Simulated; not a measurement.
# How many bands does the GW gap of TeMoS (1T monolayer (Janus)) need?

Aim: see how the G0W0 gap of TeMoS (1T monolayer (Janus)) on PBE moves with empty bands and screening cutoff, and what each rung costs.

Program: an electronic-structure code. Level of theory: G0W0 on PBE, plane waves, PAW; PAW set soft_1. Results are calculated unless marked as measured.

## (1) Starting point

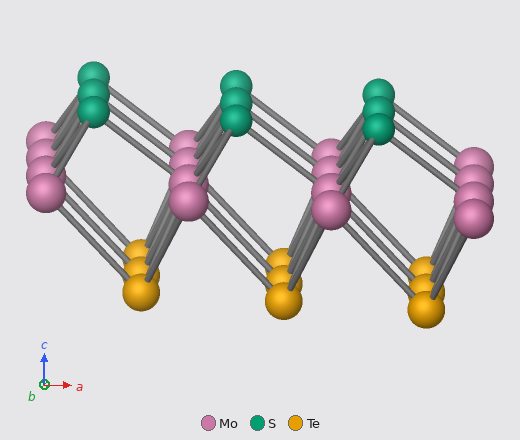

Start, viewed nearly edge on; molybdenum pink, sulfur teal, tellurium orange. 3×3×1 cells are drawn. Some periodic images of atoms are drawn too.

The cell holds 3 atoms: 1 Mo, 1 S and 1 Te. Its edges and angles: a = 3.321 Å, b = 3.321 Å, c = 30.200 Å, α = 90.0°, β = 90.0°, γ = 120.0°. Vacuum lies along c.

The structure was relaxed with PBE. The runs that relaxed it are not among those shown. Spin-orbit coupling is left out unless a step names it. The Coulomb interaction is cut off across the vacuum.

## (2) 91 empty bands, screening to 27 eV

G0W0 replaces the xc potential by the self-energy, built once from these orbitals. Only a window of levels is corrected, while the sums run over the empty bands that the input names. This step takes PAW set soft_1 files.

input.yaml reads:

```yaml
crystal:
  lattice:
    - [3.3210968775, 0.0, 0.0]
    - [-1.6605484387, 2.8761542643, 0.0]
    - [0.0, 0.0, 30.2]
  atoms:
    - { symbol: Mo, position: [0.0, 0.0, 0.5091389458] }
    - { symbol: S, position: [0.3333333333, 0.6666666667, 0.557704859] }
    - { symbol: Te, position: [0.6666666667, 0.3333333333, 0.442295141] }
  periodic: [true, true, false]
kpoints:
  mp_grid: { grid: [6, 6, 1] }
hamiltonian:
  xc: pbe
  pseudopotentials: { kind: paw, paw: { folder: soft_1 } }
scf:
  occupations: { method: fixed }
gw:
  n_empty_bands: 91
  ecut_chi: 27.0
  qp_bands: [v2, c2]
  qp_kpoints: band_edges
  screening: { model: contour_deformation }
```

Command:

```sh
> dft run input.yaml --threads 4 --pin off --max-ram 17510MiB --backend cpu --events-out ev --progress --plain --runs-dir out
```

Numbers of over 12 decimals in the logs are rounded to 6 here.

What it wrote:

```text
Engine: dft, aarch64-unknown-linux-gnu
Pseudopotentials: kind: paw
Pseudopotential: Mo, paw, valence charge 14, recommended cutoff 420 eV (normal), soft_1/Mo.paw
Pseudopotential: S, paw, valence charge 6, recommended cutoff 420 eV (normal), soft_1/S.paw
Pseudopotential: Te, paw, valence charge 16, recommended cutoff 420 eV (normal), soft_1/Te.paw
Functional definition: PBE
  parameter kappa = 0.804
  parameter beta = 0.066725
  exchange = pbe_x(kappa = kappa, mu = beta*pi^2/3)
  correlation = pbe_c(beta = beta)
Crystal: 3 atoms, lattice volume = 288.470 Å³
Basis set: ecut = 420 eV, 5741 PW (Γ)
Bands: 22, of which v1, the nominal top of the filled ones, is band 18 counted from 1 (17 counted from 0)
Symmetry: 6 space group operations
Space group: P3m1 (ITA 156), of the structure as read, at distance tolerance 6.6e-5 Å
k-points: 7 of 36 (time reversal used)
Non-local potential: Mo, projectors of the file, l = 0: 3, l = 1: 2, l = 2: 2, l = 3: 1
Non-local potential: S, projectors of the file, l = 0: 2, l = 1: 2, l = 2: 1
Non-local potential: Te, projectors of the file, l = 0: 2, l = 1: 2, l = 2: 2, l = 3: 1
PAW form: soft (Blöchl's): semilocal exchange-correlation on the pseudo side does not see the compensation charge
PAW one-centre angular grid: Mo, 590 points (default); XC on 64 Gauss nodes
PAW one-centre angular grid: S, 110 points (default); XC on 64 Gauss nodes
PAW one-centre angular grid: Te, 590 points (default); XC on 64 Gauss nodes
Initial density: superposition of atomic densities (neutral atoms: chi_scale 0, normalization atom)
Initial wavefunctions: pseudopotential atomic-orbital guess
Functional: x = pbe(κ = 0.804, μ = 0.219515), c = pbe(β = 0.066725)
SCF iter   1: F=—  HF=-12840.383894 eV  |F-HF|=—  |Δ(HF+E_count)|=         —  Δρ=3.11e-2  dr2=5.69e0  ethr=3.10e-3  ⟨swp⟩=7.6  Hψ=932  notcnv=0  defer=14
preconditioner: auto → Resta (q_TF=auto, 1.929 Å⁻¹)  ε∞=2.4  [insulator: Δε(μ)=0.282 eV  Ē_g=7.889 eV  n_scr=18 (ndim 8)  ℏωp=9.3 eV  f_vac=0.746  ε∞_Penn≈2.4  vacuum switching on, ρ_ref=4.5e-3 e/Å³]
SCF iter   2: F=—  HF=-12840.104720 eV  |F-HF|=—  |Δ(HF+E_count)|=   2.79e-1  Δρ=2.37e-2  dr2=1.00e1  ethr=3.10e-3  ⟨swp⟩=4.6  Hψ=488  notcnv=0  defer=14
SCF iter   3: F=—  HF=-12839.340682 eV  |F-HF|=—  |Δ(HF+E_count)|=   7.64e-1  Δρ=9.48e-3  dr2=1.00e0  ethr=3.10e-3  ⟨swp⟩=5.0  Hψ=399  notcnv=0  defer=14
SCF iter   4: F=—  HF=-12839.280848 eV  |F-HF|=—  |Δ(HF+E_count)|=   5.98e-2  Δρ=7.88e-3  dr2=5.25e-1  ethr=2.78e-3  ⟨swp⟩=3.0  Hψ=231  notcnv=0  defer=14
SCF iter   5: F=—  HF=-12839.230378 eV  |F-HF|=—  |Δ(HF+E_count)|=   5.05e-2  Δρ=2.56e-3  dr2=1.95e-2  ethr=1.46e-3  ⟨swp⟩=2.4  Hψ=199  notcnv=0  defer=14
SCF iter   6: F=—  HF=-12839.235554 eV  |F-HF|=—  |Δ(HF+E_count)|=   5.18e-3  Δρ=1.35e-3  dr2=7.79e-3  ethr=5.43e-5  ⟨swp⟩=4.3  Hψ=415  notcnv=0  defer=14
SCF iter   7: F=—  HF=-12839.234373 eV  |F-HF|=—  |Δ(HF+E_count)|=   1.18e-3  Δρ=5.62e-4  dr2=1.58e-3  ethr=2.16e-5  ⟨swp⟩=3.9  Hψ=326  notcnv=0  defer=14
SCF iter   8: F=—  HF=-12839.234133 eV  |F-HF|=—  |Δ(HF+E_count)|=   2.40e-4  Δρ=2.12e-4  dr2=2.01e-4  ethr=4.38e-6  ⟨swp⟩=2.7  Hψ=263  notcnv=0  defer=14
SCF iter   9: F=—  HF=-12839.234104 eV  |F-HF|=—  |Δ(HF+E_count)|=   2.95e-5  Δρ=3.97e-5  dr2=9.78e-6  ethr=5.60e-7  ⟨swp⟩=3.0  Hψ=283  notcnv=0  defer=14
SCF iter  10: F=—  HF=-12839.234103 eV  |F-HF|=—  |Δ(HF+E_count)|=   3.12e-7  Δρ=1.84e-5  dr2=1.25e-6  ethr=2.72e-8  ⟨swp⟩=3.6  Hψ=340  notcnv=0  defer=14
SCF iter  11: F=-12839.234103 eV  HF=-12839.234103 eV  |F-HF|=7.28e-8  |Δ(HF+E_count)|=   2.53e-7  Δρ=4.45e-6  dr2=9.10e-8  ethr=2.78e-10  ⟨swp⟩=11.4  Hψ=1235  notcnv=0
SCF 1 converged in 11 iterations: F = -12839.234103 eV  dr2 = 9.10e-8
  greatest PAW one-centre occupation: 0.999 electrons in one spin orbital (limit 2), on the Mo atom at site 0 (counted from 0), in its partial waves of l = 0
NSCF: frozen V_eff on 7 k-points
G₀W₀ screening: q 1/7
[... further progress lines ...]
SCF converged after 11 iterations
Free energy (F): -12839.234103 eV
Harris-Foulkes:  -12839.234103 eV  (|F-HF|=7.28e-8)
Internal energy: -12839.234103 eV  (E = F + TS)
E sigma→0 (E₀):  -12839.234103 eV
Fermi energy:    -4.781067 eV
--- Per-component energies (eV) ---
  E_band       = -973.141394
  E_kinetic    = 699.434047
  E_local      = -75242.573170  (includes V_loc(G=0)·N_el)
  E_nonlocal   = 249.493022
  E_hartree    = 37144.702901
  E_xc         = -387.064818
  E_vxc        = -403.669207  (∫ρ·V_xc dr)
  E_paw        = -8491.707545  (= ΣΔE_a)
  E_vpaw       = -565.239801  (= ΣTr[D̂ρ^β])
  E_aug_tail   = 0.000132  (compensation charges beyond the density's cutoff)
  E_ewald      = 33188.481328
  E_smearing   = -0.000000  (= −TS)
  E_closure    = 0.000000  (closes the sum)
  Σ components = -12839.234103   (vs F -12839.234103, Δ=0.00e0)
--- Band table (eV; the first three rows and the last of 7) ---
  k-point 0: bands = [... 14 lower, -8.0068, -5.3325, -5.3325, -5.1395, -3.4349, -3.4349, -1.4284, -0.8899]
  k-point 1: bands = [... 14 lower, -7.3997, -6.5651, -5.6591, -5.3112, -3.9332, -3.2484, -2.2729, -1.3315]
  k-point 2: bands = [... 14 lower, -8.0171, -7.5090, -6.0033, -5.5570, -4.1063, -3.5285, -1.7540, -1.4536]
  k-point 6: bands = [... 14 lower, -8.3687, -8.1115, -7.9171, -4.7811, -4.1631, -3.9355, -1.8022, -1.4508]
--- G₀W₀: contour deformation, 7 samples at zero and on the imaginary axis and 2 off it, 36 q-points, 91 empty bands' worth ---
  eigenvalues of the whole cell's RPA ε∞ on this k-mesh (on a slab, of 1 + 4πα/V) = 1.1876, 11.8570, 11.8570; static W/v taken at q = 0 is 0.285656
  bands read: the sum over 109 bands ends inside a degenerate multiplet in 1 slot, whose members it reads at an even weight; the widest, k=0: bands 109 to 110 (counted from 1) at 1/2 each
  gw.qp_kpoints: band_edges: 7 of 7 stored k-points solved, in 1 pass; an edge of the gap read off the rows below is read off those points alone
  `?` marks the rows in doubt; gw_qp.tsv's column doubts and the gw_qp event give each row's grounds
    ik  band        ε_KS         Σx   Σc(E_QP)       V_xc       Z   E_QP_lin       E_QP  E_QP is
     0    17     -5.3325   -20.0362     1.1572   -19.7423  0.6340    -4.5144    -4.4691  root
     0    18     -5.1395   -17.5368     1.0900   -17.0243  0.6451    -4.5841    -4.5620  root
     0    19     -3.4349   -13.6771    -2.5405   -16.9369  0.6603    -2.6296    -2.7155  root ?
     0    20     -3.4349   -13.6771    -2.5405   -16.9369  0.6603    -2.6296    -2.7155  root ?
     1    17     -5.6591   -19.1732     1.2977   -18.6376  0.6267    -4.9448    -4.8969  root
     1    18     -5.3112   -18.4922     1.3372   -17.8013  0.6404    -4.6939    -4.6650  root
     1    19     -3.9332   -13.6420    -2.6324   -16.9724  0.6518    -3.1551    -3.2352  root ?
     1    20     -3.2484   -14.1736    -2.9038   -17.8326  0.6426    -2.4125    -2.4932  root ?
     2    17     -6.0033   -18.4645     1.8986   -17.1463  0.6188    -5.4493    -5.4229  root
     2    18     -5.5570   -17.7623     1.3221   -17.0393  0.6518    -4.9838    -4.9578  root
     2    19     -4.1063   -14.1964    -3.3017   -18.2928  0.6439    -3.1997    -3.3116  root ?
     2    20     -3.5285   -15.2154    -3.4394   -19.4958  0.6320    -2.5698    -2.6876  root ?
     3    17     -6.1693   -18.5024     2.1308   -16.9128  0.6272    -5.6445    -5.6282  root
     3    18     -5.3623   -16.5799     1.5489   -15.4668  0.6678    -4.9414    -4.9265  root
     3    19     -3.5685   -16.6805    -4.0245   -21.8174  0.6078    -2.4475    -2.4560  root ?
     3    20     -3.4379   -14.3686    -4.0728   -19.2562  0.6200    -2.5233    -2.6231  root
     4    17     -6.6709   -17.4831     2.1386   -15.7681  0.6652    -6.2570    -6.2473  root
     4    18     -5.3384   -18.1091     0.9739   -17.8183  0.6408    -4.6867    -4.6552  root
     4    19     -4.3233   -14.7730    -2.5976   -18.1678  0.6501    -3.4456    -3.5260  root
     4    20     -3.4601   -14.3103    -3.5025   -18.5942  0.6221    -2.5946    -2.6787  root ?
     5    17     -7.3352   -17.5253     2.8110   -14.9627  0.6503    -7.0916    -7.0869  root
     5    18     -5.1751   -17.3248     0.7922   -17.1582  0.6495    -4.5745    -4.5495  root
     5    19     -4.2014   -14.9506    -2.8551   -18.6072  0.6438    -3.2882    -3.3998  root ?
     5    20     -3.2860   -15.9791    -4.2861   -21.2498  0.6014    -2.2454    -2.3015  root ?
     6    17     -7.9171   -17.7132     2.6117   -15.4540  0.6336    -7.5659    -7.5646  root
     6    18     -4.7811   -16.7567    -0.1593   -17.6075  0.6499    -4.1096    -4.0895  root
     6    19     -4.1631   -15.7323    -2.4397   -18.9862  0.6451    -3.2347    -3.3489  root ?
     6    20     -3.9355   -15.4998    -3.6098   -20.0323  0.6287    -2.8963    -3.0127  root ?
```

The job ended after 24 s (4 threads of Arm Neoverse V1, shared host; peak memory 0.92 GiB; 86 s of CPU time).

Reading the cycles: dr2 is the Hartree energy of the density residual (eV), the measure of convergence; HF is the Harris–Foulkes estimate of the energy, which meets the free energy F at convergence.

Numbers from this step:

* bands summed: 109
* plane waves in the screening matrix: 115
* q-points in the mesh: 36
* G0W0 gap on the mesh: 0.5635 eV
* k of the valence top: 0.3333, 0.3333, 0
* k of the conduction bottom: 0.1667, 0.1667, 0
* starting gap on the mesh: 0.4578 eV
* Z at the valence top: 0.6499
* Z at the conduction bottom: 0.6501
* least direct G0W0 gap on the computed points: 0.7407 eV

The gap on the mesh goes from 0.46 eV to 0.56 eV, a correction of +0.11 eV. Between the two edge states, bare exchange in place of the xc potential would open the gap by 2.54 eV, and correlation takes back 2.44 eV.

## (3) 259 empty bands, screening to 54 eV

Bands and screening cutoff are moved together, since each hides the error of the other.

Edit input.yaml of step 2 so:

```diff
@@ -18,4 +18,4 @@
 gw:
-  n_empty_bands: 91
-  ecut_chi: 27.0
+  n_empty_bands: 259
+  ecut_chi: 54.0
   qp_bands: [v2, c2]
```

What it wrote:

```text
[...]
Crystal: 3 atoms, lattice volume = 288.470 Å³
Basis set: ecut = 420 eV, 5741 PW (Γ)
Bands: 22, of which v1, the nominal top of the filled ones, is band 18 counted from 1 (17 counted from 0)
Symmetry: 6 space group operations
[...]
k-points: 7 of 36 (time reversal used)
[...]
SCF iter   1: F=—  HF=-12840.383894 eV  |F-HF|=—  |Δ(HF+E_count)|=         —  Δρ=3.11e-2  dr2=5.69e0  ethr=3.10e-3  ⟨swp⟩=7.6  Hψ=932  notcnv=0  defer=14
[...]
SCF iter  11: F=-12839.234103 eV  HF=-12839.234103 eV  |F-HF|=7.28e-8  |Δ(HF+E_count)|=   2.53e-7  Δρ=4.45e-6  dr2=9.10e-8  ethr=2.78e-10  ⟨swp⟩=11.4  Hψ=1235  notcnv=0
SCF 1 converged in 11 iterations: F = -12839.234103 eV  dr2 = 9.10e-8
[...]
NSCF: frozen V_eff on 7 k-points
G₀W₀ screening: q 1/7
[... further progress lines ...]
SCF converged after 11 iterations
Free energy (F): -12839.234103 eV
[...]
Internal energy: -12839.234103 eV  (E = F + TS)
E sigma→0 (E₀):  -12839.234103 eV
Fermi energy:    -4.781067 eV
[...]
--- Band table (eV; the first three rows and the last of 7) ---
  k-point 0: bands = [... 14 lower, -8.0068, -5.3325, -5.3325, -5.1395, -3.4349, -3.4349, -1.4284, -0.8899]
  k-point 1: bands = [... 14 lower, -7.3997, -6.5651, -5.6591, -5.3112, -3.9332, -3.2484, -2.2729, -1.3315]
  k-point 2: bands = [... 14 lower, -8.0171, -7.5090, -6.0033, -5.5570, -4.1063, -3.5285, -1.7540, -1.4536]
  k-point 6: bands = [... 14 lower, -8.3687, -8.1115, -7.9171, -4.7811, -4.1631, -3.9355, -1.8022, -1.4508]
[...]
0    17     -5.3325   -20.0362     0.7353   -19.7423  0.6244    -4.9058    -4.8910  root
     0    18     -5.1395   -17.5368     0.7436   -17.0243  0.6370    -4.9128    -4.9084  root
     0    19     -3.4349   -13.6771    -2.8456   -16.9369  0.6502    -2.9899    -3.0207  root
     0    20     -3.4349   -13.6771    -2.8456   -16.9369  0.6502    -2.9899    -3.0207  root
     1    17     -5.6591   -19.1732     0.9004   -18.6376  0.6181    -5.3084    -5.2943  root
     1    18     -5.3112   -18.4922     0.9722   -17.8013  0.6313    -5.0369    -5.0300  root
     1    19     -3.9332   -13.6420    -2.9307   -16.9724  0.6431    -3.5077    -3.5335  root
     1    20     -3.2484   -14.1736    -3.2292   -17.8326  0.6302    -2.7915    -2.8187  root
[...]
3    19     -3.5685   -16.6805    -4.5205   -21.8174  0.5927    -2.9003    -2.9521  root ?
[...]
5    20     -3.2860   -15.9791    -4.6999   -21.2498  0.5813    -2.6880    -2.7152  root ?
     6    17     -7.9171   -17.7132     2.2999   -15.4540  0.6384    -7.8741    -7.8765  root
     6    18     -4.7811   -16.7567    -0.5273   -17.6075  0.6412    -4.4635    -4.4575  root
     6    19     -4.1631   -15.7323    -2.7560   -18.9862  0.6350    -3.6295    -3.6652  root
     6    20     -3.9355   -15.4998    -3.9678   -20.0323  0.6193    -3.3200    -3.3707  root
```

Run time: 93 s. Hardware: 4 threads; peak memory 2.1 GiB.

Numbers from this step:

```
bands summed                                 : 277
plane waves in the screening matrix          : 211
q-points in the mesh                         : 36
G0W0 gap on the mesh                         : 0.5836 eV
k of the valence top                         : 0.3333, 0.3333, 0
k of the conduction bottom                   : 0.1667, 0.1667, 0
starting gap on the mesh                     : 0.4578 eV
Z at the valence top                         : 0.6412
Z at the conduction bottom                   : 0.6412
least direct G0W0 gap on the computed points : 0.7923 eV
```

Against the run with 6×6×1 mesh, 91 empty bands, screening to 27 eV, PAW set soft_1 files, the gap moves by +0.02 eV.

## (4) 559 empty bands, screening to 90 eV

Edit input.yaml of step 3 so:

```diff
@@ -17,5 +17,6 @@
   occupations: { method: fixed }
+  convergence: { dr2_threshold: 1.0e-10 }
 gw:
-  n_empty_bands: 259
-  ecut_chi: 54.0
+  n_empty_bands: 559
+  ecut_chi: 90.0
   qp_bands: [v2, c2]
```

What it wrote:

```text
[...]
Crystal: 3 atoms, lattice volume = 288.470 Å³
Basis set: ecut = 420 eV, 5741 PW (Γ)
Bands: 22, of which v1, the nominal top of the filled ones, is band 18 counted from 1 (17 counted from 0)
Symmetry: 6 space group operations
[...]
k-points: 7 of 36 (time reversal used)
[...]
5    20     -3.2858   -15.9790    -4.9109   -21.2497  0.5661    -2.9194    -2.9260  root ?
     6    17     -7.9170   -17.7131     2.1021   -15.4539  0.6344    -8.0751    -8.0742  root
     6    18     -4.7809   -16.7565    -0.7251   -17.6074  0.6353    -4.6562    -4.6551  root
     6    19     -4.1629   -15.7322    -2.9558   -18.9862  0.6278    -3.8525    -3.8648  root
     6    20     -3.9354   -15.4997    -4.1611   -20.0323  0.6111    -3.5421    -3.5639  root
[key lines of the parts left out:]
SCF converged after 16 iterations
Free energy (F): -12839.234103 eV
Fermi energy:    -4.780925 eV
```

Elapsed: 7.6 min, on 4 threads; peak memory 5.7 GiB; 29 min of CPU time.

Numbers from this step:

| Item | Value |
| --- | --- |
| bands summed | 577 |
| plane waves in the screening matrix | 593 |
| G0W0 gap on the mesh | 0.6081 eV |
| k of the valence top | 0.3333, 0.3333, 0 |
| k of the conduction bottom | 0.1667, 0.1667, 0 |
| starting gap on the mesh | 0.4578 eV |
| least direct G0W0 gap on the computed points | 0.7903 eV |

Against the run with 6×6×1 mesh, 259 empty bands, screening to 54 eV, PAW set soft_1 files, the gap moves by +0.02 eV.

(Continued in part 2 of 2.)

[Paths, hosts, dates, memory and timing lines, banners, echoed tables and standing remarks are left out of the program output.]

[Logs are printed without paths, hosts, clocks, repeated set-up lines and the standing remarks that a program may print on its own settings, such as how far it seeks lower states.]

[Runs of the session that timed out or met a known fault of the program may be left out.]

[Cells called generated may have been cut or substituted from an entry of the Crystallography Open Database or the Materials Project.]

[Hosts, paths, dates, database ids (printed as entryN), source tags and the programs' standing remarks are cut or masked in the printed files.]
